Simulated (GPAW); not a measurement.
**Collinear magnetic orders of 1 ML Co on Nb(110), 3 substrate layers with GPAW**

A self-consistent run ends on one state, which hangs on the start. Several orders of 1 ML Co on Nb(110), 3 substrate layers are started in GPAW and their energies compared.

Main program and level: GPAW 26.7.0; PBE; plane waves with GPAW's PAW setups, scalar-relativistic.

### 1. Set-up

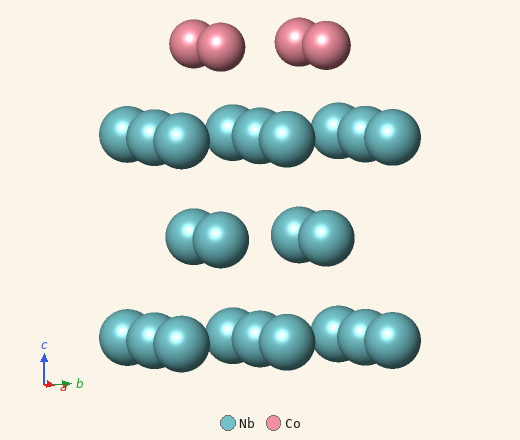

Start, viewed from the side, with the c axis up; niobium teal, cobalt pink. 2×2×1 cells are drawn. Some periodic images of atoms are drawn too.

The cell holds 4 atoms: 3 Nb and 1 Co. Its edges and angles: a = 2.882 Å, b = 2.882 Å, c = 20.821 Å, α = 90.0°, β = 90.0°, γ = 109.5°. pseudomorphic film on the substrate's lattice, hard-sphere layer spacings, unrelaxed, 14 A of vacuum. Vacuum lies along c.

### 2. Run 1 (ferro +)

Parallel moments need no larger cell; this start tests for a ferromagnetic state only.

order1.py

```python
import json
import numpy as np
from ase import Atoms
from ase.parallel import paropen, parprint
from gpaw import GPAW

atoms = Atoms(['Nb', 'Nb', 'Nb', 'Co'],
    cell=[[1.66395, -2.353181, 0.0],
         [1.66395, 2.353181, 0.0],
         [0.0, 0.0, 20.821279]],
    scaled_positions=[[0.0, 0.0, 0.336195],
         [0.5, 0.5, 0.449213],
         [0.0, 0.0, 0.562231],
         [0.5, 0.5, 0.663805]],
    pbc=True,
    magmoms=[0.0, 0.0, 0.0, 2.0])
atoms.calc = GPAW(mode={'name': 'pw', 'ecut': 500},
    xc='PBE',
    kpts={'size': (12, 12, 1), 'gamma': True},
    occupations={'name': 'fermi-dirac', 'width': 0.05},
    convergence={'density': 1e-05, 'energy': 1e-05},
    maxiter=250,
    symmetry={'tolerance': 1e-4},
    txt='order1.txt')
e = atoms.get_potential_energy(force_consistent=True)
res = {'free_energy': e, 'energy_sigma0': atoms.get_potential_energy(), 'fermi_energy': atoms.calc.get_fermi_level()}
res['moments'] = atoms.get_magnetic_moments().tolist()
res['total'] = atoms.get_magnetic_moment()
parprint('site moments (muB):', np.round(res['moments'], 3))
parprint(f"total moment: {res['total']:.3f} muB")
parprint(f'free energy: {e:.6f} eV')
atoms.calc.write('order1.gpw')
with paropen('results.json', 'w') as f:
    json.dump(res, f)
```

Command:

```
> OMP_NUM_THREADS=1 mpirun -n 4 gpaw python order1.py > order1.log
```

Numbers of over 12 decimals in the logs are rounded to 6 here.

The log of the run:

```text
site moments (muB): [ 0.     0.004 -0.033  1.7  ]
total moment: 1.596 muB
free energy: -36.813127 eV

--- order1.txt ---
Input parameters:
  mode=PW(ecut=500),
  convergence={'density': 1e-05, 'energy': 1e-05},
  kpts=MonkhorstPack(size=(12, 12, 1), gamma=True),
  maxiter=250,
  occupations=Occupations(name='fermi-dirac', width=0.05),
  symmetry=Symmetry(tolerance=0.0001),
  xc=XC(name='PBE')

Diagonalizing LCAO Hamiltonian
Converting LCAO to pw mode

           Co

       Nb

           Nb

       Nb

Atoms  # Å, Bohr magnetons
|   | symbol |        x |        y |         z |    initial magnetic moments |
|---|--------|----------|----------|-----------|-----------------------------|
| 0 |     Nb | 0.000000 | 0.000000 |  7.000010 | ( 0.0000,  0.0000,  0.0000) |
| 1 |     Nb | 1.663950 | 0.000000 |  9.353189 | ( 0.0000,  0.0000,  0.0000) |
| 2 |     Nb | 0.000000 | 0.000000 | 11.706369 | ( 0.0000,  0.0000,  0.0000) |
| 3 |     Co | 1.663950 | 0.000000 | 13.821269 | ( 0.0000,  0.0000,  2.0000) |

Unit cell  # Å
| periodic |        x |         y |         z |   lengths |     angles |
|----------|----------|-----------|-----------|-----------|------------|
|      yes | 1.663950 | -2.353181 |  0.000000 |  2.882046 |  90.000000 |
|      yes | 1.663950 |  2.353181 |  0.000000 |  2.882046 |  90.000000 |
|      yes | 0.000000 |  0.000000 | 20.821279 | 20.821279 | 109.471229 |

Number of symmetries: 4

BZ-sampling:
  Number of BZ points: 144
  Number of IBZ points: 43

  Monkhorst-Pack size: [12, 12, 1]
  Monkhorst-Pack shift: [0.041667, 0.041667, 0.0]

K-points  # in reciprocal-cell coordinates
|     |                                coordinates |     weight |
|-----|--------------------------------------------|------------|
|   0 | ( -0.00000000,  -0.00000000,   0.00000000) | 0.00694444 |
|   1 | (  0.08333333,  -0.08333333,   0.00000000) | 0.01388889 |
|   2 | (  0.08333333,  -0.00000000,   0.00000000) | 0.02777778 |
|   3 | (  0.08333333,   0.08333333,   0.00000000) | 0.01388889 |
|   4 | (  0.16666667,  -0.16666667,   0.00000000) | 0.01388889 |
|   5 | (  0.16666667,  -0.08333333,   0.00000000) | 0.02777778 |
|   6 | (  0.16666667,  -0.00000000,   0.00000000) | 0.02777778 |
|   7 | (  0.16666667,   0.08333333,   0.00000000) | 0.02777778 |
|   8 | (  0.16666667,   0.16666667,   0.00000000) | 0.01388889 |
|   9 | (  0.25000000,  -0.25000000,   0.00000000) | 0.01388889 |
| ... |                                            |            |
|  42 | (  0.50000000,   0.50000000,   0.00000000) | 0.00694444 |

Plane wave coefficients: 4165
Cutoff: 500.0 eV

Spin-components: 2 (collinear spins)
Bands:           34
Projectors:      24
Spin-degeneracy: 1
Datatype:        complex128

Parallelization:
  kpt:    4
  domain: 1
  band:   1

Density:
  Valence electrons: 48.0
  Components: 2
  Grid points: [ 15  15 108]
  Charge: 0.0  # |e|

Potential:
  Grid points: [ 15  15 108]

species:
  Nb:
    name:    Niobium
    Z:       41.0
    valence: 13
    core:    28
    charge:  0.0  # [|e|]
    compensation charges:
      type: gauss
      rc: 0.40  # [Å]
      lmax: 2
    cutoffs:
      filter: 2.35  # [Å]
      core: 1.51  # [Å]
    projectors
    | kind |    occ | energy [eV] | rcut [Å] |
    |------|--------|-------------|----------|
    |   4s |  2.000 |     -58.361 |    1.323 |
    |   5s |  1.000 |      -3.980 |    1.323 |
    |   4p |  6.000 |     -34.526 |    1.323 |
    |   5p |  0.000 |      -1.111 |    1.323 |
    |   4d |  4.000 |      -3.041 |    1.244 |
    |    d |        |      24.171 |    1.244 |

    Using partial waves for Nb as LCAO basis

  Co:
    name:    Cobalt
    Z:       27.0
    valence: 9
    core:    18
    charge:  0.0  # [|e|]
    compensation charges:
      type: gauss
      rc: 0.32  # [Å]
      lmax: 2
    cutoffs:
      filter: 1.87  # [Å]
      core: 2.55  # [Å]
    projectors
    | kind |    occ | energy [eV] | rcut [Å] |
    |------|--------|-------------|----------|
    |   4s |  2.000 |      -5.469 |    1.005 |
    |   4p |  0.000 |      -1.277 |    1.058 |
    |   3d |  7.000 |      -8.205 |    1.005 |
    |    s |        |      21.742 |    1.005 |
    |    p |        |      25.934 |    1.058 |
    |    d |        |      19.007 |    1.005 |

    Using partial waves for Co as LCAO basis

Reference energy: -349621.153273  # eV

eigensolver:
  PPCG
  Converge bands: occupied
  niter=2

density mixing:
  MSR1-Mixer
  Pratt-step length: 0.05
  Maximum mixing coefficient: 0.75
  Old densities: 10
  SVD Regularization: 0.005
  Good broyden scale: 1.0
  Trust region scale: 1.0
  Backstep threshold: 4.0
  History deletion threshold: 6.0
  Fourier metric: weight=20.0, sigma=0.015

occupation numbers:
  Fermi-Dirac:
    width: 0.0500  # eV

poisson solver:
  ecut: 4000.0  # eV

xc functional:
  name: PBE with 2 nearest neighbor stencil

convergence criteria:
- Maximum integral of absolute [dens]ity change: 1e-05 electrons / valence electron
- Maximum [total energy] change in last 3 cyles: 1e-05 eV / valence electron
- Maximum integral of absolute [eigenst]ate change: 4e-08 eV^2 / valence electron
maximum number of iterations: 250

SCF iterations
|iter     |      energy | eigst |  dens |  magmom |
|---------|-------------|-------|-------|---------|
|iter:   1|       0s |  -40.710236 | +0.14 |       |  +2.0053|
|iter:   2|       3s |  -47.691523 | -0.72 | -0.76 |  +1.9238|
|iter:   3|       6s |  -39.238274 | -0.88 | -0.63 |  +1.9559|
|iter:   4|       9s |  -38.214712 | -1.32 | -0.85 |  +1.8701|
|iter:   5|      12s |  -37.762768 | -1.80 | -1.04 |  +1.8313|
|iter:   6|      14s |  -37.370874 | -1.56 | -1.13 |  +1.7648|
|iter:   7|      18s |  -36.910611 | -1.45 | -1.17 |  +1.7002|
|iter:   8|      21s |  -36.815966 | -1.94 | -1.37 |  +1.6635|
|iter:   9|      25s |  -36.826723 | -2.05 | -1.52 |  +1.6332|
|iter:  10|      29s |  -36.772408 | -2.56 | -1.62 |  +1.6335|
|iter:  11|      32s |  -36.775950 | -3.06 | -1.79 |  +1.6091|
|iter:  12|      36s |  -36.783855 | -3.12 | -1.89 |  +1.5726|
|iter:  13|      39s |  -36.789556 | -3.54 | -2.18 |  +1.5596|
|iter:  14|      43s |  -36.790840 | -4.13 | -2.29 |  +1.5628|
|iter:  15|      47s |  -36.794210 | -4.18 | -2.68 |  +1.5741|
|iter:  16|      51s |  -36.793943 | -4.11 | -2.42 |  +1.5918|
|iter:  17|      54s |  -36.793995c| -4.65 | -3.06 |  +1.5952|
|iter:  18|      58s |  -36.793906c| -5.23 | -3.29 |  +1.5965|
|iter:  19|      61s |  -36.793899c| -6.55 | -3.61 |  +1.5966|
|iter:  20|      64s |  -36.793926c| -6.40 | -4.01 |  +1.5964|
|iter:  21|      67s |  -36.793899c| -6.55 | -3.77 |  +1.5965|
|iter:  22|      70s |  -36.793906c| -7.48c| -4.18 |  +1.5963|
|iter:  23|      72s |  -36.793896c| -7.18 | -4.57 |  +1.5962|
|iter:  24|      75s |  -36.793911c| -7.32 | -4.22 |  +1.5961|
|iter:  25|      77s |  -36.793907c| -7.76c| -4.76 |  +1.5961|
|iter:  26|      79s |  -36.793910c| -7.58c| -5.10c|  +1.5961|

Converged in 26 steps
Energy contributions relative to reference atoms: (reference = -349621.153273)

Energy contributions:
  Kinetic:         -12.095177
  Coulomb:          -3.296007
  Zero:             -0.044160
  External:          0.000000
  Xc:              -21.339349
  Entropy:          -0.038434
  Spinorbit:         0.000000
  ----------------------------
  Free energy:     -36.813127
  Extrapolated:    -36.793910

dipole moment: (-24.360267, -0.000000, 0.040716)  # |e|*Ang

Total magnetic moment: (0.000000, 0.000000, 1.596101)

Local magnetic moments
|        x |        y |         z |
|----------|----------|-----------|
| 0.000000 | 0.000000 |  0.000194 |  # Nb   0
| 0.000000 | 0.000000 |  0.004330 |  # Nb   1
| 0.000000 | 0.000000 | -0.033161 |  # Nb   2
| 0.000000 | 0.000000 |  1.700239 |  # Co   3

Fermi level: 2.135
Eigenvalues  # (at kpt = [-0.000, -0.000, 0.000])
| band index |      eig [eV] | occ [0-1] |      eig [eV] | occ [0-1] |
|------------|---------------|-----------|---------------|-----------|
|          0 |       -52.591 |     1.000 |       -52.609 |     1.000 |
|        ... |               |           |               |           |
|         17 |         0.201 |     1.000 |         0.913 |     1.000 |
|         18 |         0.249 |     1.000 |         1.446 |     1.000 |
|         19 |         0.385 |     1.000 |         1.473 |     1.000 |
|         20 |         0.410 |     1.000 |         1.560 |     1.000 |
|         21 |         0.654 |     1.000 |         1.690 |     1.000 |
|         22 |         1.198 |     1.000 |         2.032 |     0.887 |
|         23 |         1.713 |     1.000 |         2.080 |     0.750 |
|         24 |         2.008 |     0.927 |         2.363 |     0.010 |
|         25 |         2.306 |     0.032 |         2.533 |     0.000 |
|         26 |         2.721 |     0.000 |         2.834 |     0.000 |
|         27 |         3.055 |     0.000 |         3.105 |     0.000 |
|         28 |         3.541 |     0.000 |         3.524 |     0.000 |
|         29 |         4.604 |     0.000 |         4.622 |     0.000 |
|         30 |         4.737 |     0.000 |         4.741 |     0.000 |
|         31 |         4.803 |     0.000 |         4.830 |     0.000 |
|        ... |               |           |               |           |
|         33 |         5.202 |     0.000 |         5.176 |     0.000 |

No gap
No difference between direct/indirect transitions
```

Elapsed: 87 s, on 4 MPI ranks of Intel Xeon 6975P-C (Granite Rapids), shared host; peak memory 1.1 GiB.

Spin moment in the augmentation sphere by atom:

```csv
atom,spin moment in the augmentation sphere (μB)
Nb1,0.00
Nb2,0.00
Nb3,-0.03
Co4,1.70
```

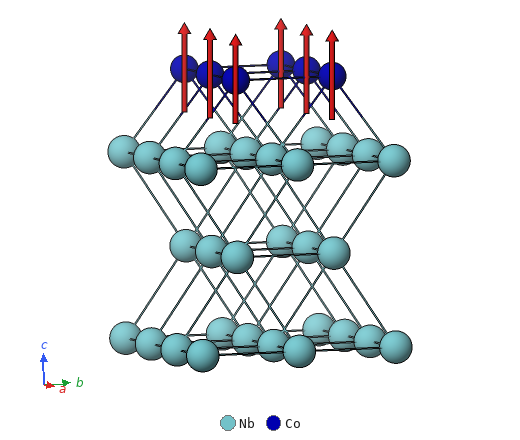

Spin moment in the augmentation sphere as arrows, the longest 1.70 μB. Up and down stand for the sign. Arrows give size and sign along the axis of quantisation, drawn up and down the page. 3×2×1 cells are drawn. Some periodic images of atoms are drawn too.

This step gave:

```yaml
magnetization: 1.596 μB
final_state: ferromagnetic
```

After 26 cycles the largest moment stands at 1.70 μB.

(Part 1 of 2 ends here.)

[Logs and program files are shortened in this print: banners, set-up blocks, solver, clock and traceback lines can be left out without a mark of their own.]

[Logs are printed without paths, hosts, clocks, repeated set-up lines and the standing remarks that a program may print on its own settings, such as how far it seeks lower states.]

[Hosts, paths, dates, database ids (printed as entryN), source tags and the programs' standing remarks are cut or masked in the printed files.]

[Where a cell is said to come from a database of computed structures, the database is the Materials Project.]
